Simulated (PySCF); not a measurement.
**C6H6O3 (SMILES COC(=O)c1ccco1): density, localisation and related maps**

Input file:

```
{"job": {"kind": "uv", "xc": "PBE0", "basis": "def2-SVPD", "nstates": 6, "ntriplets": 2}, "charge": 0, "multiplicity": 1}
C      2.974480     0.018020    -0.554715
O      1.564946     0.135876    -0.669109
C      0.859752    -0.189785     0.422573
O      1.353276    -0.563962     1.459055
C     -0.581294    -0.037009     0.210152
C     -1.618658    -0.271972     1.082109
C     -2.798033     0.031432     0.375234
C     -2.394231     0.426678    -0.868363
O     -1.066057     0.388177    -0.976979
H      3.252446    -1.011770    -0.320866
H      3.347832     0.669006     0.238585
H      3.381161     0.315317    -1.517780
H     -1.526921    -0.615671     2.091263
H     -3.803844    -0.033155     0.735657
H     -2.949268     0.746808    -1.728729
```

Launched as:

```sh
OMP_NUM_THREADS=1 python probes_run.py task.json out
```

Geometry: GFN2-xTB.

Level of theory: PBE0/def2-SVPD, SCF density, gas phase in PySCF 2.14.0.

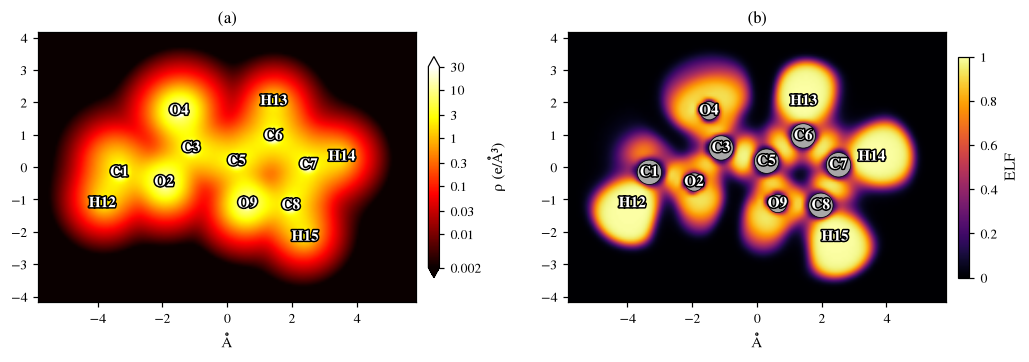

Figure 1. (a) total electron density; (b) ELF on the plane of atoms O2, C3 and C5. Grey discs cover the atomic cores in the ELF map.

Question: What does the map show?

Answer: The section cuts through C, O and H sites. C–O (1.21 Å): the density is about 3.3 e/Å³ at the midpoint; the ELF peaks at about 0.85 between the atoms: a multiple bond. C–C (1.37 Å): ρ at the midpoint is about 2.2 e/Å³; the ELF peaks at about 0.95 between the atoms: localised, covalent bonding. C–H (1.07 Å): ρ at the midpoint is about 2.1 e/Å³; the ELF climbs to about 1 towards the hydrogen, as it does in any bond to H: a covalent bond by its length. C–O (1.33 Å): ρ is about 2.5 e/Å³ halfway; the ELF peaks at about 0.90 between the atoms, as expected for a shared but strongly polarised pair. C–C (1.41 Å): ρ is about 2 e/Å³ halfway; the ELF peaks at about 0.95 between the atoms; localised, covalent bonding. The ELF also peaks beside O9, O2 and O4, away from the bonds: lone-pair regions.

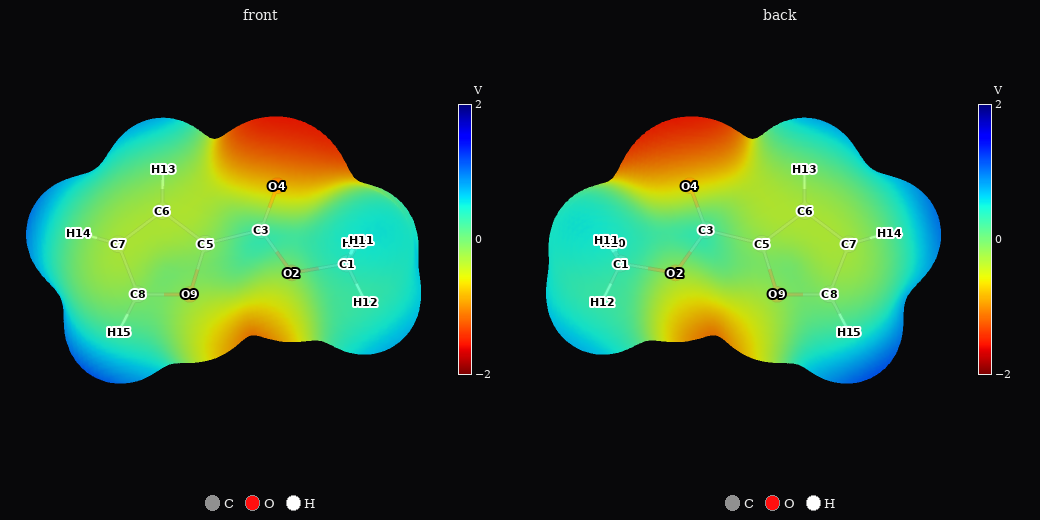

Figure 2. The electrostatic potential painted on the density surface at 0.001 e/bohr³, seen from the front and from behind; red is negative and blue positive.

Question: Which sites attract a positive test charge, and which a negative one?

Answer: A positive charge is drawn to the negative regions and a negative charge to the positive ones. The most negative region (about −1.5 V) lies over O4, the most positive (about +1.1 V) over H15. O4 is a likely acceptor of a hydrogen bond.

Question: What dipole moment does the calculation give?

Answer: Its dipole moment is 1.97 D.

Run time: the TDDFT PBE0/def2-SVPD run behind this (15 atoms in its input) took 1.8 min (wall time) on one thread of AMD EPYC, with a peak memory of 0.95 GiB. The host was shared, so the time is rough.
